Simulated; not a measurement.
# MgBe2SeS2: what a guessed cell relaxes into, part 2 of 3

The task: take a trial cell of MgBe2SeS2 to zero force and stress.

DFT PBE, scalar-relativistic, plane waves, PAW. The steps go on from the part before.

### 4 Full relaxation

The end of the coarse run is made exact in the group found at a tolerance of 0.06 Å and reduced to its primitive cell.

input.yaml reads:

```yaml
crystal:
  lattice:
    - [4.8799152292, 0.0, 0.0]
    - [0.0, 4.8799152292, 0.0]
    - [0.0, 0.0, 4.9084438347]
  atoms:
    - { symbol: Mg, position: [0.0, 0.0, 0.5] }
    - { symbol: Be, position: [0.5, 0.5, 0.2652059712] }
    - { symbol: Be, position: [0.5, 0.5, 0.7347940288] }
    - { symbol: Se, position: [0.0, 0.0, 0.0] }
    - { symbol: S, position: [0.0, 0.5, 0.0] }
    - { symbol: S, position: [0.5, 0.0, 0.0] }
basis:
  ecutwfc: 420
kpoints:
  mp_grid: { grid: [8, 8, 8] }
hamiltonian:
  xc: pbe
scf:
  occupations: { method: gaussian, width: 0.1 }
output:
  forces: true
  stress: true
  eigenvalues: true
relax:
  adjacent_minimum: "off"
  f_tol: 0.01
  max_steps: 80
  cell: { stress_tol: 0.05 }
```

Command:

```sh
$ dft run input.yaml --threads 1 --pin off --max-ram 2560MiB --backend cpu --events-out ev --progress --plain --runs-dir out
```

The program printed:

```text
Warning: RAYON_NUM_THREADS=1 ignored (pool sized by the plan → 1); use --threads N
Engine: dft, x86_64-unknown-linux-gnu
Pseudopotentials: kind: paw
Pseudopotential: Mg, paw, valence charge 10, recommended cutoff 420 eV (normal), Mg.paw
Pseudopotential: Be, paw, valence charge 2, recommended cutoff 420 eV (normal), Be.paw
Pseudopotential: Se, paw, valence charge 16, recommended cutoff 420 eV (normal), Se.paw
Pseudopotential: S, paw, valence charge 6, recommended cutoff 420 eV (normal), S.paw
Functional definition: PBE
  parameter kappa = 0.804
  parameter beta = 0.06672455060314922
  exchange = pbe_x(kappa = kappa, mu = beta*pi^2/3)
  correlation = pbe_c(beta = beta)
Crystal: 6 atoms, lattice volume = 116.888 Å³
Basis set: ecut = 420 eV, 2309 PW (Γ), exchange–correlation on 72×72×72 points (8 copies of the dense FFT grid, shifted against one another)
Bands: 27, of which v1, the nominal top of the filled ones, is band 21 counted from 1 (20 counted from 0)
Symmetry: 16 space group operations
Space group: P4/mmm (ITA 123), of the structure as read, at distance tolerance 4.9e-5 Å
k-points: 75 of 512
Non-local potential: Mg, projectors of the file, l = 0: 3, l = 1: 2, l = 2: 1
Non-local potential: Be, projectors of the file, l = 0: 2, l = 1: 2, l = 2: 1
Non-local potential: Se, projectors of the file, l = 0: 2, l = 1: 2, l = 2: 3, l = 3: 1
Non-local potential: S, projectors of the file, l = 0: 2, l = 1: 2, l = 2: 2
PAW form: soft (Blöchl's): semilocal exchange-correlation on the pseudo side does not see the compensation charge
PAW one-centre angular grid: Mg, 110 points (default); XC on 64 Gauss nodes
PAW one-centre angular grid: Be, 110 points (default); XC on 64 Gauss nodes
PAW one-centre angular grid: Se, 590 points (default); XC on 64 Gauss nodes
PAW one-centre angular grid: S, 110 points (default); XC on 64 Gauss nodes
Initial density: superposition of atomic densities (neutral atoms: chi_scale 0, normalization atom), corrected by the library's trained network
Initial wavefunctions: pseudopotential atomic-orbital guess
Functional: x = pbe(κ = 0.804, μ = 0.2195149727645171), c = pbe(β = 0.06672455060314922)
SCF iter   1: F=—  HF=-9379.721663 eV  |F-HF|=—  |Δ(HF+E_count)|=         —  Δρ=6.62e-3  dr2=1.28e-1  ethr=1.77e-3  ⟨swp⟩=6.9  Hψ=9312  notcnv=0  defer=1
preconditioner: auto → Kerker (q_TF=auto, 2.300 Å⁻¹)  [metal: Δε(μ)=0.053 eV  Ē_g=8.688 eV  σ=0.100 eV  W_gap=0.29  n_scr=26 (ndim 8)  ℏωp=16.8 eV  f_vac=0.000  D(μ)=2.02/eV (n_scr^D=6)]
SCF iter   2: F=—  HF=-9379.701165 eV  |F-HF|=—  |Δ(HF+E_count)|=   2.05e-2  Δρ=3.51e-3  dr2=2.95e-2  ethr=3.05e-4  ⟨swp⟩=1.0  Hψ=2625  notcnv=0  defer=2
SCF iter   3: F=—  HF=-9379.695321 eV  |F-HF|=—  |Δ(HF+E_count)|=   5.84e-3  Δρ=9.29e-4  dr2=2.40e-3  ethr=7.03e-5  ⟨swp⟩=2.2  Hψ=3458  notcnv=0  defer=2
SCF iter   4: F=—  HF=-9379.694848 eV  |F-HF|=—  |Δ(HF+E_count)|=   4.74e-4  Δρ=4.71e-4  dr2=4.86e-4  ethr=5.70e-6  ⟨swp⟩=2.3  Hψ=3312  notcnv=0  defer=2
SCF iter   5: F=—  HF=-9379.694757 eV  |F-HF|=—  |Δ(HF+E_count)|=   9.05e-5  Δρ=1.70e-4  dr2=7.83e-5  ethr=1.16e-6  ⟨swp⟩=2.1  Hψ=3416  notcnv=0  defer=2
SCF iter   6: F=—  HF=-9379.694903 eV  |F-HF|=—  |Δ(HF+E_count)|=   1.46e-4  Δρ=6.25e-5  dr2=8.06e-6  ethr=1.87e-7  ⟨swp⟩=2.6  Hψ=3341  notcnv=0  defer=10
SCF iter   7: F=—  HF=-9379.694904 eV  |F-HF|=—  |Δ(HF+E_count)|=   7.54e-7  Δρ=2.05e-5  dr2=7.04e-7  ethr=1.92e-8  ⟨swp⟩=2.7  Hψ=3504  notcnv=0  defer=12
SCF iter   8: F=-9379.694904 eV  HF=-9379.694904 eV  |F-HF|=1.20e-8  |Δ(HF+E_count)|=   3.50e-7  Δρ=6.50e-6  dr2=6.32e-8  ethr=2.38e-10  ⟨swp⟩=8.0  Hψ=9054  notcnv=0
SCF 1 converged in 8 iterations: F = -9379.694904 eV  dr2 = 6.32e-8
relax step   1: F+E_penalty+E_count = -9379.69490425 eV  Δ(F+E_penalty+E_count) = +0.000e0 eV  max|allowed force component| = 3.566e-1 eV/Å  Δτ_max = 0.0000 Å  P = +0.636 GPa  Ω = 116.888 Å³  (8 SCF iters, dr2 threshold 1.00e-7 eV, accepted)
Crystal: 6 atoms, lattice volume = 118.075 Å³
Basis set: ecut = 420 eV, 2317 PW (Γ), exchange–correlation on 72×72×72 points (8 copies of the dense FFT grid, shifted against one another)
Initial density: handed on by an earlier stage of this run
Initial wavefunctions: those handed on with the density
iter 1 solved again at ethr=8.26e-5 eV; its pass at ethr=3.10e-3 eV (dr2=3.47e-2 eV) is discarded
SCF iter   1: F=—  HF=-9379.759310 eV  |F-HF|=—  |Δ(HF+E_count)|=         —  Δρ=3.49e-3  dr2=3.46e-2  ethr=8.26e-5  ⟨swp⟩=1.1  Hψ=11578  notcnv=0
preconditioner: auto → Kerker (q_TF=auto, 2.297 Å⁻¹)  [metal: Δε(μ)=0.020 eV  Ē_g=8.626 eV  σ=0.100 eV  W_gap=0.11  n_scr=26 (ndim 8)  ℏωp=16.7 eV  f_vac=0.000  D(μ)=3.03/eV (n_scr^D=18)]
SCF iter   2: F=—  HF=-9379.753641 eV  |F-HF|=—  |Δ(HF+E_count)|=   5.67e-3  Δρ=2.19e-3  dr2=1.55e-2  ethr=8.24e-5  ⟨swp⟩=1.0  Hψ=2025  notcnv=0
SCF iter   3: F=—  HF=-9379.749129 eV  |F-HF|=—  |Δ(HF+E_count)|=   4.51e-3  Δρ=3.75e-4  dr2=3.65e-4  ethr=3.70e-5  ⟨swp⟩=2.1  Hψ=2434  notcnv=0
SCF iter   4: F=—  HF=-9379.749072 eV  |F-HF|=—  |Δ(HF+E_count)|=   5.67e-5  Δρ=2.45e-4  dr2=1.16e-4  ethr=8.69e-7  ⟨swp⟩=2.0  Hψ=3449  notcnv=0
SCF iter   5: F=—  HF=-9379.749049 eV  |F-HF|=—  |Δ(HF+E_count)|=   2.30e-5  Δρ=8.82e-5  dr2=1.73e-5  ethr=2.76e-7  ⟨swp⟩=2.3  Hψ=3346  notcnv=0
SCF iter   6: F=—  HF=-9379.749049 eV  |F-HF|=—  |Δ(HF+E_count)|=   2.00e-7  Δρ=2.81e-5  dr2=1.57e-6  ethr=4.12e-8  ⟨swp⟩=2.4  Hψ=3654  notcnv=0
SCF iter   7: F=-9379.749050 eV  HF=-9379.749050 eV  |F-HF|=6.83e-8  |Δ(HF+E_count)|=   4.99e-7  Δρ=9.16e-6  dr2=1.84e-7  ethr=1.43e-9  ⟨swp⟩=5.3  Hψ=8176  notcnv=0
SCF 2 converged in 7 iterations: F = -9379.749050 eV  dr2 = 1.84e-7
relax step   2: F+E_penalty+E_count = -9379.74904978 eV  Δ(F+E_penalty+E_count) = -5.415e-2 eV  max|allowed force component| = 5.616e-2 eV/Å  Δτ_max = 0.0692 Å  P = +0.212 GPa  Ω = 118.075 Å³  energy of the carried Pulay correction = -6.692e-5 eV  (7 SCF iters, dr2 threshold 6.00e-7 eV, accepted)
Crystal: 6 atoms, lattice volume = 118.516 Å³
Basis set: ecut = 420 eV, 2301 PW (Γ), exchange–correlation on 72×72×72 points (8 copies of the dense FFT grid, shifted against one another)
iter 1 solved again at ethr=4.79e-6 eV; its pass at ethr=3.10e-3 eV (dr2=2.01e-3 eV) is discarded
SCF iter   1: F=—  HF=-9379.753957 eV  |F-HF|=—  |Δ(HF+E_count)|=         —  Δρ=9.12e-4  dr2=2.04e-3  ethr=4.79e-6  ⟨swp⟩=1.2  Hψ=10343  notcnv=0
preconditioner: auto → Kerker (q_TF=auto, 2.295 Å⁻¹)  [metal: Δε(μ)=0.016 eV  Ē_g=8.572 eV  σ=0.100 eV  W_gap=0.09  n_scr=26 (ndim 8)  ℏωp=16.7 eV  f_vac=0.000  D(μ)=2.81/eV (n_scr^D=18)]
SCF iter   2: F=—  HF=-9379.753631 eV  |F-HF|=—  |Δ(HF+E_count)|=   3.26e-4  Δρ=5.18e-4  dr2=6.31e-4  ethr=4.79e-6  ⟨swp⟩=1.0  Hψ=2026  notcnv=0
SCF iter   3: F=—  HF=-9379.753509 eV  |F-HF|=—  |Δ(HF+E_count)|=   1.22e-4  Δρ=1.71e-4  dr2=9.65e-5  ethr=1.50e-6  ⟨swp⟩=2.0  Hψ=2742  notcnv=0
SCF iter   4: F=—  HF=-9379.753532 eV  |F-HF|=—  |Δ(HF+E_count)|=   2.23e-5  Δρ=7.70e-5  dr2=1.97e-5  ethr=2.30e-7  ⟨swp⟩=2.0  Hψ=3464  notcnv=0
SCF iter   5: F=—  HF=-9379.753529 eV  |F-HF|=—  |Δ(HF+E_count)|=   2.92e-6  Δρ=2.50e-5  dr2=1.32e-6  ethr=4.68e-8  ⟨swp⟩=2.1  Hψ=2401  notcnv=0
SCF iter   6: F=-9379.753529 eV  HF=-9379.753529 eV  |F-HF|=4.50e-8  |Δ(HF+E_count)|=   3.87e-8  Δρ=8.11e-6  dr2=1.59e-7  ethr=1.43e-9  ⟨swp⟩=5.5  Hψ=8877  notcnv=0
SCF 3 converged in 6 iterations: F = -9379.753529 eV  dr2 = 1.59e-7
relax step   3: F+E_penalty+E_count = -9379.75352860 eV  Δ(F+E_penalty+E_count) = -4.479e-3 eV  max|allowed force component| = 3.274e-2 eV/Å  Δτ_max = 0.0068 Å  P = +0.134 GPa  Ω = 118.516 Å³  energy of the carried Pulay correction = -9.161e-5 eV  (6 SCF iters, dr2 threshold 6.00e-7 eV, accepted)
Crystal: 6 atoms, lattice volume = 118.999 Å³
iter 1 solved again at ethr=2.35e-6 eV; its pass at ethr=3.10e-3 eV (dr2=9.85e-4 eV) is discarded
SCF iter   1: F=—  HF=-9379.753868 eV  |F-HF|=—  |Δ(HF+E_count)|=         —  Δρ=5.33e-4  dr2=9.90e-4  ethr=2.35e-6  ⟨swp⟩=2.0  Hψ=9809  notcnv=0
preconditioner: auto → Kerker (q_TF=auto, 2.294 Å⁻¹)  [metal: Δε(μ)=0.022 eV  Ē_g=8.544 eV  σ=0.100 eV  W_gap=0.12  n_scr=26 (ndim 8)  ℏωp=16.7 eV  f_vac=0.000  D(μ)=2.76/eV (n_scr^D=18)]
SCF iter   2: F=—  HF=-9379.753707 eV  |F-HF|=—  |Δ(HF+E_count)|=   1.62e-4  Δρ=2.34e-4  dr2=1.61e-4  ethr=2.35e-6  ⟨swp⟩=1.0  Hψ=2025  notcnv=0
SCF iter   3: F=—  HF=-9379.753678 eV  |F-HF|=—  |Δ(HF+E_count)|=   2.82e-5  Δρ=7.39e-5  dr2=9.16e-6  ethr=3.84e-7  ⟨swp⟩=2.5  Hψ=3423  notcnv=0
SCF iter   4: F=—  HF=-9379.753746 eV  |F-HF|=—  |Δ(HF+E_count)|=   6.76e-5  Δρ=2.85e-5  dr2=1.29e-6  ethr=2.18e-8  ⟨swp⟩=2.5  Hψ=3404  notcnv=0
SCF iter   5: F=—  HF=-9379.753746 eV  |F-HF|=—  |Δ(HF+E_count)|=   1.94e-7  Δρ=8.61e-6  dr2=8.25e-8  ethr=3.07e-9  ⟨swp⟩=2.0  Hψ=3498  notcnv=0
SCF iter   6: F=-9379.753746 eV  HF=-9379.753746 eV  |F-HF|=3.96e-9  |Δ(HF+E_count)|=   4.76e-8  Δρ=2.42e-6  dr2=8.13e-9  ethr=1.59e-10  ⟨swp⟩=4.0  Hψ=7075  notcnv=0
SCF 4 converged in 6 iterations: F = -9379.753746 eV  dr2 = 8.13e-9
relax step   4: F+E_penalty+E_count = -9379.75374585 eV  Δ(F+E_penalty+E_count) = -2.172e-4 eV  max|allowed force component| = 7.354e-3 eV/Å  Δτ_max = 0.0063 Å  P = -0.077 GPa  Ω = 118.999 Å³  energy of the carried Pulay correction = -1.185e-4 eV  (6 SCF iters, dr2 threshold 6.70e-8 eV, accepted)
Crystal: 6 atoms, lattice volume = 118.828 Å³
iter 1 solved again at ethr=1.61e-7 eV; its pass at ethr=3.10e-3 eV (dr2=6.75e-5 eV) is discarded
SCF iter   1: F=—  HF=-9379.753753 eV  |F-HF|=—  |Δ(HF+E_count)|=         —  Δρ=1.36e-4  dr2=6.85e-5  ethr=1.61e-7  ⟨swp⟩=2.0  Hψ=9230  notcnv=0
preconditioner: auto → Kerker (q_TF=auto, 2.294 Å⁻¹)  [metal: Δε(μ)=0.029 eV  Ē_g=8.546 eV  σ=0.100 eV  W_gap=0.16  n_scr=26 (ndim 8)  ℏωp=16.7 eV  f_vac=0.000  D(μ)=2.98/eV (n_scr^D=18)]
SCF iter   2: F=—  HF=-9379.753810 eV  |F-HF|=—  |Δ(HF+E_count)|=   5.76e-5  Δρ=5.91e-5  dr2=1.12e-5  ethr=1.61e-7  ⟨swp⟩=1.0  Hψ=2025  notcnv=0
SCF iter   3: F=—  HF=-9379.753807 eV  |F-HF|=—  |Δ(HF+E_count)|=   3.43e-6  Δρ=1.96e-5  dr2=7.33e-7  ethr=2.68e-8  ⟨swp⟩=2.2  Hψ=2807  notcnv=0
SCF iter   4: F=—  HF=-9379.753807 eV  |F-HF|=—  |Δ(HF+E_count)|=   5.88e-8  Δρ=7.41e-6  dr2=1.13e-7  ethr=1.75e-9  ⟨swp⟩=2.1  Hψ=3435  notcnv=0
SCF iter   5: F=-9379.753807 eV  HF=-9379.753807 eV  |F-HF|=2.97e-9  |Δ(HF+E_count)|=   4.96e-8  Δρ=2.97e-6  dr2=1.09e-8  ethr=8.02e-11  ⟨swp⟩=4.3  Hψ=7160  notcnv=0
SCF 5 converged in 5 iterations: F = -9379.753807 eV  dr2 = 1.09e-8
relax step   5: F+E_penalty+E_count = -9379.75380676 eV  Δ(F+E_penalty+E_count) = -6.091e-5 eV  max|allowed force component| = 6.244e-4 eV/Å  Δτ_max = 0.0010 Å  P = +0.002 GPa  Ω = 118.828 Å³  energy of the carried Pulay correction = -1.090e-4 eV  (5 SCF iters, dr2 threshold 3.37e-8 eV, accepted)
Initial wavefunctions: pseudopotential atomic-orbital guess (no wavefunctions were taken with the density)
iter 1 solved again at ethr=2.31e-6 eV; its pass at ethr=3.10e-3 eV (dr2=9.72e-4 eV) is discarded
SCF iter   1: F=—  HF=-9379.752765 eV  |F-HF|=—  |Δ(HF+E_count)|=         —  Δρ=2.91e-4  dr2=2.39e-6  ethr=2.31e-6  ⟨swp⟩=2.1  Hψ=13123  notcnv=0
eigensolver tolerance schedule: the retry pair's looser diagonalisation over-reported the residual by 406.43 of it (diagonalisation noise at 0.44 of the residual, at the tolerance the schedule requests for it); recorded, not acted on — ethr = c·dr2/N_el stays at c = 1.0e-1
preconditioner: auto → Kerker (q_TF=auto, 2.294 Å⁻¹)  [metal: Δε(μ)=0.027 eV  Ē_g=8.548 eV  σ=0.100 eV  W_gap=0.15  n_scr=26 (ndim 8)  ℏωp=16.7 eV  f_vac=0.000  D(μ)=2.94/eV (n_scr^D=18)]
SCF iter   2: F=—  HF=-9379.753655 eV  |F-HF|=—  |Δ(HF+E_count)|=   8.90e-4  Δρ=1.47e-4  dr2=5.68e-7  ethr=5.68e-9  ⟨swp⟩=2.1  Hψ=3615  notcnv=0
SCF iter   3: F=—  HF=-9379.753932 eV  |F-HF|=—  |Δ(HF+E_count)|=   2.77e-4  Δρ=1.23e-5  dr2=1.91e-8  ethr=1.35e-9  ⟨swp⟩=2.3  Hψ=2840  notcnv=0
SCF iter   4: F=—  HF=-9379.753934 eV  |F-HF|=—  |Δ(HF+E_count)|=   1.80e-6  Δρ=1.39e-6  dr2=1.83e-9  ethr=4.55e-11  ⟨swp⟩=2.0  Hψ=3524  notcnv=0
SCF iter   5: F=—  HF=-9379.753934 eV  |F-HF|=—  |Δ(HF+E_count)|=   1.22e-8  Δρ=4.43e-7  dr2=2.87e-10  ethr=4.35e-12  ⟨swp⟩=2.0  Hψ=3385  notcnv=0
SCF iter   6: F=—  HF=-9379.753934 eV  |F-HF|=—  |Δ(HF+E_count)|=   1.01e-9  Δρ=1.71e-7  dr2=9.59e-11  ethr=1.00e-12  ⟨swp⟩=4.1  Hψ=6916  notcnv=0
SCF iter   7: F=-9379.753934 eV  HF=-9379.753934 eV  |F-HF|=5.46e-12  |Δ(HF+E_count)|=  5.82e-11  Δρ=6.86e-8  dr2=1.47e-11  ethr=1.00e-12  ⟨swp⟩=4.0  Hψ=6313  notcnv=0
SCF 6 converged in 7 iterations: F = -9379.753934 eV  dr2 = 1.47e-11
relax step   6: F+E_penalty+E_count = -9379.75393362 eV  Δ(F+E_penalty+E_count) = -1.269e-4 eV  max|allowed force component| = 6.351e-4 eV/Å  Δτ_max = 0.0000 Å  P = +0.003 GPa  Ω = 118.828 Å³  stress off target by 4.08e-3 GPa  SCF on the basis re-selected at this cell (its energy is not comparable with the rows above)  (7 SCF iters)
basis re-selected at this cell: Δ(F+E_penalty+E_count) = -1.269e-4 eV, ΔP = +0.001 GPa vs the last step (what re-selecting the basis moved, of the pressure what is left beyond the Pulay correction that the steps carried, after the strain that the cell walked since its last selection, with what the two solves' SCF thresholds leave and, on support functions, any second-order correction that the steps lacked; it is no measure of the basis error at this ecutwfc). This SCF's stress stands 4.08e-3 GPa from its target on what of the cell is left free (relax.cell.stress_tol is 5.00e-2 GPa) and its largest allowed force component is 6.35e-4 eV/Å (relax.f_tol is 1.00e-2 eV/Å): within both
SCF converged after 7 iterations
Free energy (F): -9379.753934 eV
Harris-Foulkes:  -9379.753934 eV  (|F-HF|=5.46e-12)
Internal energy: -9379.739243 eV  (E = F + TS)
E sigma→0 (E₀):  -9379.746588 eV
Entropy (-TS):   -0.014691 eV (-2.449 meV/atom)
Fermi energy:    6.218024 eV
--- Per-component energies (eV) ---
  E_band       = -795.220625
  E_kinetic    = 436.465548
  E_local      = -5509.204955  (includes V_loc(G=0)·N_el)
  E_nonlocal   = -431.509575
  E_hartree    = 2438.933499
  E_xc         = -361.750211
  E_vxc        = -345.429200  (∫ρ·V_xc dr)
  E_paw        = -3523.753857  (= ΣΔE_a)
  E_vpaw       = 176.591056  (= ΣTr[D̂ρ^β])
  E_aug_tail   = -0.000581  (compensation charges beyond the density's cutoff)
  E_ewald      = -2428.919111
  E_smearing   = -0.014691  (= −TS)
  E_closure    = 0.000000  (closes the sum)
  Σ components = -9379.753934   (vs F -9379.753934, Δ=0.00e0)
--- Forces (eV/Å), atoms counted from 1 ---
  atom   1  Mg    -0.00000000     0.00000000     0.00000000
  atom   2  Be     0.00000000     0.00000000    -0.00063506
  atom   3  Be     0.00000000     0.00000000     0.00063506
  atom   4  Se     0.00000000     0.00000000     0.00000000
  atom   5  S     -0.00000000     0.00000000     0.00000000
  atom   6  S      0.00000000     0.00000000     0.00000000
  max |Σ_I F_I| component: 1.77e-30 eV/Å
--- Stress (GPa, compression-positive) ---
        0.002331       0.000000       0.000000
        0.000000       0.002331       0.000000
        0.000000       0.000000       0.004078
  P = ⅓ Tr σ = 0.0029 GPa (0.029 kbar)
--- Band table (eV; the first three rows and the last of 75) ---
  k-point 0: bands = ["-71.1845", "-42.6887", "-42.6883", "-42.5978", "-42.5978", "-42.5781", "-37.9625", "-37.9625", "-37.9031", "-10.0027", "-6.3488", "-4.7626", "-1.1731", "-1.1731", "0.3829", "2.7817", "2.9459", "2.9459", "3.9933", "4.5797", "5.1821", "7.5143", "9.2082", "9.2082", "9.2241", "9.2241", "9.8830"]
  k-point 1: bands = ["-71.1845", "-42.6887", "-42.6883", "-42.5978", "-42.5978", "-42.5783", "-37.9625", "-37.9625", "-37.9028", "-9.9908", "-6.3444", "-4.7522", "-1.1614", "-1.1614", "0.1150", "2.9655", "2.9655", "3.0097", "3.9137", "4.5111", "5.2949", "7.6767", "8.1500", "8.1500", "9.9360", "10.4050", "10.4050"]
  k-point 2: bands = ["-71.1845", "-42.6887", "-42.6883", "-42.5978", "-42.5978", "-42.5788", "-37.9624", "-37.9624", "-37.9021", "-9.9617", "-6.3336", "-4.7268", "-1.1327", "-1.1327", "-0.3716", "3.0157", "3.0157", "3.2563", "3.7339", "4.4635", "5.6174", "7.3171", "7.3171", "8.1479", "10.0760", "10.6440", "10.6440"]
  k-point 74: bands = ["-71.1845", "-42.6887", "-42.6882", "-42.5979", "-42.5979", "-42.5796", "-37.9624", "-37.9624", "-37.9011", "-8.6733", "-7.2379", "-7.2379", "-0.3046", "0.3828", "2.1373", "2.1373", "3.4024", "3.5976", "4.3103", "4.3103", "4.7292", "4.9093", "9.2537", "9.3100", "9.3100", "9.3381", "9.3381"]
--- Relaxed structure (5 steps of the walk, 5 accepted, 1 SCFs on fresh bases) ---
  F+E_penalty+E_count = -9379.75393362 eV   max|allowed force component| = 6.351e-4 eV/Å   (the final SCF, on the basis selected at the relaxed cell)
  cell:  # Å, volume = 118.8281 Å³
    - [4.9677945522265174, 2.8832871424813913e-34, 0.0]
    - [3.844382856641855e-34, 4.9677945522265174, 0.0]
    - [0.0, 0.0, 4.814949794074255]
  atoms:
    - { symbol: Mg, position: [2.4015349234189798e-35, 4.1088818037599965e-36, 0.49999999999999994] }
    - { symbol: Be, position: [0.5, 0.5, 0.25357119362936453] }
    - { symbol: Be, position: [0.5, 0.5, 0.7464288063706355] }
    - { symbol: Se, position: [3.039155332890045e-36, -8.244260866697105e-37, 0.0] }
    - { symbol: S, position: [-1.21461830173389e-35, 0.5, 0.0] }
    - { symbol: S, position: [0.5, -2.0589574801488203e-36, 0.0] }
```

It took 84 s on 1 thread of Intel Xeon at 2.70GHz, shared host; peak memory 0.54 GiB.

Relaxation path:

| step | energy from step 1 (eV/cell) | largest force component (eV/Å) | pressure (GPa) | volume (Å³) |
| --- | --- | --- | --- | --- |
| 1 | 0.0000 | 0.3566 | 0.64 | 116.89 |
| 2 | -0.0541 | 0.0562 | 0.21 | 118.08 |
| 3 | -0.0586 | 0.0327 | 0.13 | 118.52 |
| 4 | -0.0588 | 0.0074 | -0.08 | 119.00 |
| 5 | -0.0589 | 0.0006 | 0.00 | 118.83 |
| 6 | -0.0590 | 0.0006 | 0.00 | 118.83 |

Step 1 is the start. Step 6 repeats the geometry before it on a plane-wave basis chosen anew for that cell, so its energy need not be comparable with the rows above.

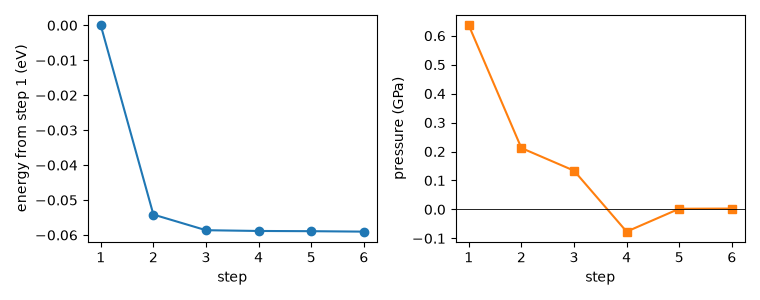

Energy and pressure along the relaxation.

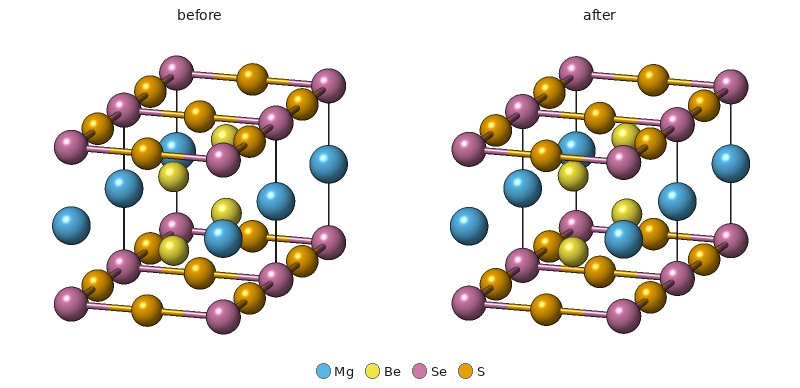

Before and after, at one scale.

|  | before | after | change |
| --- | --- | --- | --- |
| a (Å) | 4.880 | 4.968 | +1.8 % |
| b (Å) | 4.880 | 4.968 | +1.8 % |
| c (Å) | 4.908 | 4.815 | -1.9 % |
| volume (Å³/atom) | 19.48 | 19.80 | +1.7 % |
| shortest distance (Å) | 2.305 | 2.373 | +3.0 % |
| space group (0.01 Å) | P4/mmm | P4/mmm | same |

The run keeps the 16 symmetry operations of the start, so it could not have lowered the symmetry.

[end of part 2 of 3]
